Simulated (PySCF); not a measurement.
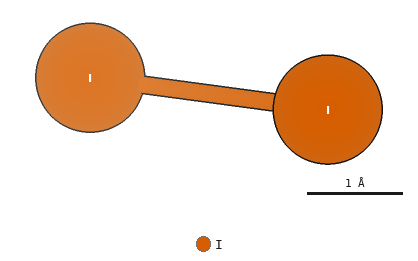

*The input geometry (ball-and-stick view, seen at a tilt).*

Bond lengths as drawn: I–I 2.67 Å.

**I₂: energy and gradient calculation**

I₂ (iodine), computed with PBE0/6-311G**, RKS (PySCF 2.14.0).

The geometry comes from this level: GFN2-xTB.

Input file (calc.py)
```python
# iodine
import pyscf.grad
from pyscf import gto, dft

mol = gto.M(
    atom='''
I      0.000000     0.000000     0.000000
I      0.000000     0.000000     2.665010
''',
    basis='6-311g**',
    max_memory=1860,
    verbose=3,
    spin=0,
)

mf = dft.RKS(mol, xc='pbe0')
mf.conv_tol = 1e-10
mf.grids.level = 5
mf.kernel()
if not mf.converged:
    mf = mf.newton().run(mf.mo_coeff, mf.mo_occ)

etot = mf.e_tot
print('E = %.10f Eh' % etot)
grad = mf.Gradients().kernel()
dip = mf.dip_moment()
pop, q = mf.mulliken_pop()
```

Launch command:
```bash
OMP_NUM_THREADS=1 python calc.py
```

What the program printed
```
converged SCF energy = -13838.2229425141
E = -13838.2229425141 Eh
--------------- RKS gradients ---------------
         x                y                z
0 I     0.0000000000     0.0000000000     0.0075660867
1 I     0.0000000000     0.0000000000    -0.0075660867
----------------------------------------------
Dipole moment(X, Y, Z, Debye):  0.00000,  0.00000,  0.00000
 ** Mulliken pop  **
pop of  0 I 1s            0.94042
pop of  0 I 2s            0.99954
pop of  0 I 3s            1.03946
pop of  0 I 4s            0.93115
pop of  0 I 5s            0.93007
pop of  0 I 6s            1.07934
pop of  0 I 7s            0.98837
pop of  0 I 8s            1.06477
pop of  0 I 9s            1.40568
pop of  0 I 10s           0.59652
pop of  0 I 2px           1.67456
pop of  0 I 2py           1.67456
pop of  0 I 2pz           1.67351
pop of  0 I 3px           0.40067
pop of  0 I 3py           0.40067
pop of  0 I 3pz           0.40089
pop of  0 I 4px           1.11605
pop of  0 I 4py           1.11605
pop of  0 I 4pz           1.11006
pop of  0 I 5px           0.78523
pop of  0 I 5py           0.78523
pop of  0 I 5pz           0.78926
pop of  0 I 6px           1.01483
pop of  0 I 6py           1.01483
pop of  0 I 6pz           0.98032
pop of  0 I 7px           0.97312
pop of  0 I 7py           0.97312
pop of  0 I 7pz           0.99855
pop of  0 I 8px           0.41134
pop of  0 I 8py           0.41134
pop of  0 I 8pz           0.23597
pop of  0 I 9px           1.09259
pop of  0 I 9py           1.09259
pop of  0 I 9pz           0.66845
pop of  0 I 10px          0.51822
pop of  0 I 10py          0.51822
pop of  0 I 10pz          0.14114
pop of  0 I 3dxy          1.24473
pop of  0 I 3dyz          1.24436
pop of  0 I 3dz^2         1.24432
pop of  0 I 3dxz          1.24436
pop of  0 I 3dx2-y2       1.24473
pop of  0 I 4dxy          0.76920
pop of  0 I 4dyz          0.76932
pop of  0 I 4dz^2         0.76924
pop of  0 I 4dxz          0.76932
pop of  0 I 4dx2-y2       0.76920
pop of  0 I 5dxy          0.97769
pop of  0 I 5dyz          0.97558
pop of  0 I 5dz^2         0.97576
pop of  0 I 5dxz          0.97558
pop of  0 I 5dx2-y2       0.97769
pop of  0 I 6dxy          0.96395
pop of  0 I 6dyz          0.96591
pop of  0 I 6dz^2         0.96518
pop of  0 I 6dxz          0.96591
pop of  0 I 6dx2-y2       0.96394
pop of  0 I 7dxy          0.04444
pop of  0 I 7dyz          0.05821
pop of  0 I 7dz^2         0.07203
pop of  0 I 7dxz          0.05821
pop of  0 I 7dx2-y2       0.04444
pop of  1 I 1s            0.94042
pop of  1 I 2s            0.99954
pop of  1 I 3s            1.03946
pop of  1 I 4s            0.93115
pop of  1 I 5s            0.93007
pop of  1 I 6s            1.07934
pop of  1 I 7s            0.98837
pop of  1 I 8s            1.06477
pop of  1 I 9s            1.40568
pop of  1 I 10s           0.59652
pop of  1 I 2px           1.67456
pop of  1 I 2py           1.67456
pop of  1 I 2pz           1.67351
pop of  1 I 3px           0.40067
pop of  1 I 3py           0.40067
pop of  1 I 3pz           0.40089
pop of  1 I 4px           1.11605
pop of  1 I 4py           1.11605
pop of  1 I 4pz           1.11006
pop of  1 I 5px           0.78523
pop of  1 I 5py           0.78523
pop of  1 I 5pz           0.78926
pop of  1 I 6px           1.01483
pop of  1 I 6py           1.01483
pop of  1 I 6pz           0.98032
pop of  1 I 7px           0.97312
pop of  1 I 7py           0.97312
pop of  1 I 7pz           0.99855
pop of  1 I 8px           0.41134
pop of  1 I 8py           0.41134
pop of  1 I 8pz           0.23597
pop of  1 I 9px           1.09259
pop of  1 I 9py           1.09259
pop of  1 I 9pz           0.66845
pop of  1 I 10px          0.51822
pop of  1 I 10py          0.51822
pop of  1 I 10pz          0.14114
pop of  1 I 3dxy          1.24473
pop of  1 I 3dyz          1.24436
pop of  1 I 3dz^2         1.24432
pop of  1 I 3dxz          1.24436
pop of  1 I 3dx2-y2       1.24473
pop of  1 I 4dxy          0.76920
pop of  1 I 4dyz          0.76932
pop of  1 I 4dz^2         0.76924
pop of  1 I 4dxz          0.76932
pop of  1 I 4dx2-y2       0.76920
pop of  1 I 5dxy          0.97769
pop of  1 I 5dyz          0.97558
pop of  1 I 5dz^2         0.97576
pop of  1 I 5dxz          0.97558
pop of  1 I 5dx2-y2       0.97769
pop of  1 I 6dxy          0.96395
pop of  1 I 6dyz          0.96591
pop of  1 I 6dz^2         0.96518
pop of  1 I 6dxz          0.96591
pop of  1 I 6dx2-y2       0.96394
pop of  1 I 7dxy          0.04444
pop of  1 I 7dyz          0.05821
pop of  1 I 7dz^2         0.07203
pop of  1 I 7dxz          0.05821
pop of  1 I 7dx2-y2       0.04444
 ** Mulliken atomic charges  **
charge of    0I =     -0.00000
charge of    1I =      0.00000
```

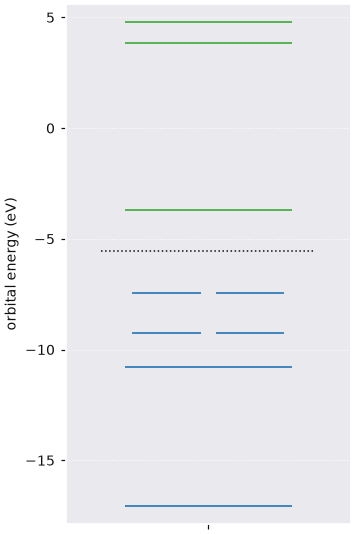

*Orbital energies near the frontier; the dotted line parts filled from empty levels, and levels within 0.02 eV of each other stand side by side.*

Highest filled −7.43 eV, lowest empty −3.68 eV, 3.75 eV apart.

Key numbers

| quantity | value |
| --- | --- |
| outcome | converged |
| total energy | −13838.222943 hartree |
| basis functions | 124 |
| largest force | 0.389 eV/Å |
| HOMO | −7.43 eV |
| LUMO | −3.68 eV |
| dipole moment | 0.00 D |
| hardware | 1 thread of Intel Xeon @ 2.50GHz (Skylake/Cascade Lake), 189 GiB of memory available, shared host |
| wall time | 48 s |
| peak memory | 1.3 GiB |

Remarks

The record of the run, not the program, notes: no relativistic term for heavy atoms.
